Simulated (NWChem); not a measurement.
Run report: CH₇BSi₂, single-point calculation

The run: single-point calculation of CH₇BSi₂. Method and program: PBE/6-31G*, RKS (NWChem 7.3.0).

A bond length was changed on purpose from its optimised value.

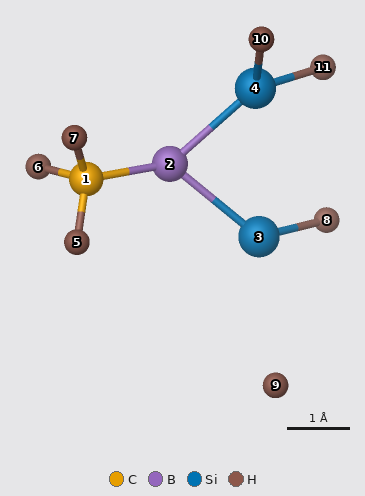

**Figure 1.** The input geometry (ball-and-stick view, seen at a tilt; atoms are numbered from 1 in the order of the input). Sticks are drawn by distance; a stretched bond gets none, so the picture shows separate pieces.

Input
```
start mymol
title "CH7BSi2"
memory 2200 mb

geometry units au noautosym nocenter noautoz
  C  -1.79593524  3.12738713 -1.63288211
  B  -2.14874711  0.19736678 -1.85227931
  Si -1.26170966 -2.43237610  0.44562766
  Si -0.89982711 -2.11924848 -4.31308067
  H  -0.98429787  3.74778422  0.16103490
  H  -3.69964534  3.95055183 -1.72434485
  H  -0.72842895  3.96737039 -3.18718185
  H  -2.20279327 -5.06419767  0.27101696
  H   1.65710084 -1.84323886  4.54271263
  H   1.04413416 -1.51434715 -6.25534118
  H  -1.82862750 -4.74275526 -4.62564137
end

basis spherical bse
  * library 6-31G*
end

dft
  xc xpbe96 cpbe96
  grid xfine
  convergence energy 1e-08
  maxiter 100
  mulliken
  print low
end

task dft energy
```

Launch command:
```bash
nwchem mymol.nw > mymol.out
```

Output
```
Northwest Computational Chemistry Package (NWChem) 7.3.0
             --------------------------------------------------------

           Job information
           ---------------

    nwchem branch   = 7.3.0
    use scalapack   = T
    input           = mymol.nw
    prefix          = mymol.
    data base       = ./mymol.db
    status          = startup
    nproc           =        1

           Memory information
           ------------------

    heap     =     72089598 doubles =      550.0 Mbytes
    stack    =     72089595 doubles =      550.0 Mbytes
    global   =    144179200 doubles =     1100.0 Mbytes (distinct from heap & stack)
    total    =    288358393 doubles =     2200.0 Mbytes
    verify   = yes
    hardfail = no

           Directory information
           ---------------------

  0 permanent = .
  0 scratch   = .

                                NWChem Input Module
                                -------------------

                                      CH7BSi2
                                      -------

                             Geometry "geometry" -> ""
                             -------------------------

 Output coordinates in a.u. (scale by  1.000000000 to convert to a.u.)

  No.       Tag          Charge          X              Y              Z
 ---- ---------------- ---------- -------------- -------------- --------------
    1 C                    6.0000    -1.79593524     3.12738713    -1.63288211
    2 B                    5.0000    -2.14874711     0.19736678    -1.85227931
    3 Si                  14.0000    -1.26170966    -2.43237610     0.44562766
    4 Si                  14.0000    -0.89982711    -2.11924848    -4.31308067
    5 H                    1.0000    -0.98429787     3.74778422     0.16103490
    6 H                    1.0000    -3.69964534     3.95055183    -1.72434485
    7 H                    1.0000    -0.72842895     3.96737039    -3.18718185
    8 H                    1.0000    -2.20279327    -5.06419767     0.27101696
    9 H                    1.0000     1.65710084    -1.84323886     4.54271263
   10 H                    1.0000     1.04413416    -1.51434715    -6.25534118
   11 H                    1.0000    -1.82862750    -4.74275526    -4.62564137

      Atomic Mass
      -----------

      C                 12.000000
      B                 11.009310
      Si                27.976930
      H                  1.007825

 Effective nuclear repulsion energy (a.u.)     178.2844660630

            Nuclear Dipole moment (a.u.)
            ----------------------------
        X                 Y               Z
 ---------------- ---------------- ----------------
   -58.5234197000   -45.4704199400   -84.0207761100

            XYZ format geometry
            -------------------
    11
 geometry
 C                    -0.95036807     1.65494212    -0.86408406
 B                    -1.13706808     0.10444201    -0.98018407
 Si                   -0.66766805    -1.28715809     0.23581602
 Si                   -0.47616803    -1.12145808    -2.28238416
 H                    -0.52086804     1.98324214     0.08521601
 H                    -1.95776814     2.09054215    -0.91248406
 H                    -0.38546803     2.09944215    -1.68658412
 H                    -1.16566808    -2.67985819     0.14341601
 H                     0.87690006    -0.97540007     2.40390017
 H                     0.55253204    -0.80135806    -3.31018424
 H                    -0.96766807    -2.50975818    -2.44778418

 ==============================================================================
                                internuclear distances
 ------------------------------------------------------------------------------
       center one      |      center two      | atomic units |       a.u.
 ------------------------------------------------------------------------------
    2 B                |   1 C                |     2.95933  |     2.95933
    3 Si               |   2 B                |     3.60316  |     3.60316
    4 Si               |   2 B                |     3.60306  |     3.60306
    5 H                |   1 C                |     2.06441  |     2.06441
    6 H                |   1 C                |     2.07607  |     2.07607
    7 H                |   1 C                |     2.06422  |     2.06422
    8 H                |   3 Si               |     2.80047  |     2.80047
   10 H                |   4 Si               |     2.81376  |     2.81376
   11 H                |   4 Si               |     2.80056  |     2.80056
 ------------------------------------------------------------------------------
                         number of included internuclear distances:          9
 ==============================================================================

 ==============================================================================
                                 internuclear angles
 ------------------------------------------------------------------------------
        center 1       |       center 2       |       center 3       |  degrees
 ------------------------------------------------------------------------------
    2 B                |   1 C                |   5 H                |   114.13
    2 B                |   1 C                |   6 H                |   106.26
    2 B                |   1 C                |   7 H                |   114.12
    5 H                |   1 C                |   6 H                |   106.24
    5 H                |   1 C                |   7 H                |   109.19
    6 H                |   1 C                |   7 H                |   106.24
    1 C                |   2 B                |   3 Si               |   130.24
    1 C                |   2 B                |   4 Si               |   130.23
    3 Si               |   2 B                |   4 Si               |    83.16
    2 B                |   3 Si               |   8 H                |   124.29
    2 B                |   4 Si               |  10 H                |   124.94
    2 B                |   4 Si               |  11 H                |   124.30
   10 H                |   4 Si               |  11 H                |   110.70
 ------------------------------------------------------------------------------
                            number of included internuclear angles:         13
 ==============================================================================

 Summary of "ao basis" -> "" (spherical)
 ------------------------------------------------------------------------------
       Tag                 Description            Shells   Functions and Types
 ---------------- ------------------------------  ------  ---------------------
 *                           6-31G*                   on all atoms

  pbe96 is a nonlocal functional; adding pw91lda local functional.

                                 NWChem DFT Module
                                 -----------------

                                      CH7BSi2

                      Basis "ao basis" -> "ao basis" (spherical)
                      -----
  [basis functions not shown]

 Summary of "ao basis" -> "ao basis" (spherical)
 ------------------------------------------------------------------------------
       Tag                 Description            Shells   Functions and Types
 ---------------- ------------------------------  ------  ---------------------
 C                           6-31G*                  6       14   3s2p1d
 B                           6-31G*                  6       14   3s2p1d
 Si                          6-31G*                  8       18   4s3p1d
 H                           6-31G*                  2        2   2s

  Caching 1-el integrals
   Time after variat. SCF:      1.1

     ---------------------------------------------
      Total Density - Mulliken Population Analysis
     ---------------------------------------------

    Atom       Charge   Shell Charges
 -----------   ------   -------------------------------------------------------
    1 C    6     6.89   2.00  0.72  2.10  0.69  1.35  0.02
    2 B    5     4.98   2.00  0.64  1.22  0.51  0.59  0.03
    3 Si  14    13.78   2.00  2.00  5.97  1.06  1.42  0.46  0.81  0.07
    4 Si  14    13.81   2.00  2.00  5.97  1.02  1.68  0.34  0.72  0.08
    5 H    1     0.75   0.46  0.29
    6 H    1     0.74   0.45  0.29
    7 H    1     0.75   0.46  0.29
    8 H    1     1.01   0.45  0.56
    9 H    1     1.26   0.36  0.90
   10 H    1     1.01   0.45  0.56
   11 H    1     1.02   0.46  0.56
   Time prior to 1st pass:      1.1

           Memory utilization after 1st SCF pass:
           Heap Space remaining (MW):       31.16            31157294
          Stack Space remaining (MW):       72.09            72088884

   convergence    iter        energy       DeltaE   RMS-Dens  Diis-err    time
 ---------------- ----- ----------------- --------- --------- ---------  ------
 d= 0,ls=0.0,diis     1   -645.4787429360 -8.24D+02  1.73D-02  3.20D-01     7.7
 d= 0,ls=0.0,diis     2   -645.3392496773  1.39D-01  2.11D-02  4.05D-01    13.0
 d= 0,ls=0.0,diis     3   -645.3909458469 -5.17D-02  1.13D-02  3.32D-01    18.2
 d= 0,ls=0.0,diis     4   -645.5244089652 -1.33D-01  3.90D-03  2.20D-02    23.8
 d= 0,ls=0.0,diis     5   -645.5240702737  3.39D-04  2.02D-03  2.24D-02    28.6
  Resetting Diis
 d= 0,ls=0.0,diis     6   -645.5283818243 -4.31D-03  5.32D-04  1.86D-03    35.1
 d= 0,ls=0.0,diis     7   -645.5290316717 -6.50D-04  1.48D-03  2.49D-04    41.0
 d= 0,ls=0.0,diis     8   -645.5272133281  1.82D-03  1.21D-03  4.95D-03    47.3
 d= 0,ls=0.0,diis     9   -645.5291201412 -1.91D-03  8.26D-05  2.93D-05    53.4
 d= 0,ls=0.0,diis    10   -645.5291257988 -5.66D-06  1.77D-05  1.06D-06    60.2
 d= 0,ls=0.0,diis    11   -645.5291260407 -2.42D-07  4.31D-06  8.15D-08    66.6
 d= 0,ls=0.0,diis    12   -645.5291260597 -1.90D-08  9.71D-07  2.09D-09    72.3
 d= 0,ls=0.0,diis    13   -645.5291260600 -2.64D-10  4.92D-07  8.71D-10    78.0

         Total DFT energy =     -645.529126059956
      One electron energy =    -1244.991308791727
           Coulomb energy =      474.520423455847
    Exchange-Corr. energy =      -53.342706787075
 Nuclear repulsion energy =      178.284466062999

 Numeric. integr. density =       45.999999985811

     Total iterative time =     77.0s

     ---------------------------------------------
      Total Density - Mulliken Population Analysis
     ---------------------------------------------

    Atom       Charge   Shell Charges
 -----------   ------   -------------------------------------------------------
    1 C    6     6.64   2.00  0.66  2.14  0.69  1.13  0.02
    2 B    5     4.91   2.00  0.57  1.43  0.41  0.47  0.03
    3 Si  14    13.98   2.00  2.00  5.96  1.10  1.73  0.43  0.69  0.08
    4 Si  14    13.99   2.00  2.00  5.96  1.05  1.95  0.32  0.61  0.10
    5 H    1     0.80   0.51  0.29
    6 H    1     0.81   0.51  0.30
    7 H    1     0.82   0.52  0.30
    8 H    1     0.99   0.49  0.50
    9 H    1     1.07   0.35  0.73
   10 H    1     1.00   0.49  0.50
   11 H    1     0.99   0.49  0.50

     -------------------------------------------
      Total Density - Lowdin Population Analysis
     -------------------------------------------

    Atom       Charge   Shell Charges
 -----------   ------   -------------------------------------------------------
    1 C    6     6.42   1.99  0.54  1.92  0.43  1.49  0.05
    2 B    5     5.36   1.98  0.46  1.29  0.39  1.14  0.08
    3 Si  14    13.87   2.00  1.98  5.88  0.80  1.55  0.47  1.11  0.10
    4 Si  14    13.83   2.00  1.98  5.88  0.72  1.72  0.38  1.00  0.13
    5 H    1     0.84   0.48  0.35
    6 H    1     0.83   0.48  0.35
    7 H    1     0.85   0.49  0.36
    8 H    1     0.98   0.48  0.50
    9 H    1     1.05   0.37  0.69
   10 H    1     0.99   0.48  0.52
   11 H    1     0.99   0.48  0.51

 Task  times  cpu:       78.0s     wall:       78.0s
 Total times  cpu:       78.0s     wall:       78.0s
```

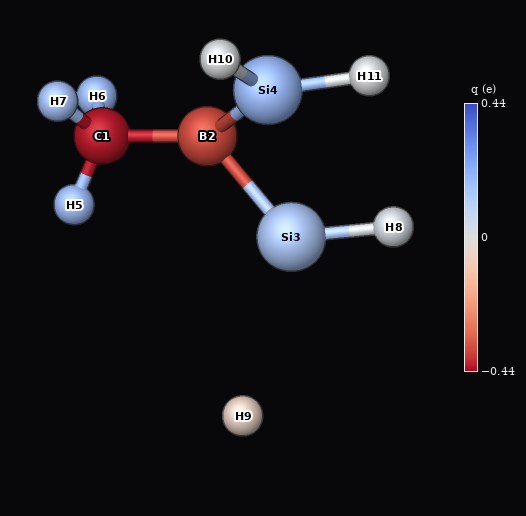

**Figure 2.** Löwdin charges, as the colour of each atom (ball-and-stick view, seen at a tilt; atoms are numbered from 1 in the order of the input). By element: C −0.42, B −0.36, Si +0.13 to +0.17 and H −0.05 to +0.17 e.

Summary

```tsv
quantity	value
outcome	converged
total energy	−645.529126 hartree
SCF solution under orbital rotations	unstable
hardware	1 thread of Intel Xeon @ 2.50GHz (Skylake/Cascade Lake), 32 GiB of memory available, shared host
wall time	79 s
peak memory	0.15 GiB
```

Notes

Further notes kept with the run: mean-field state is internally unstable, a lower solution exists.
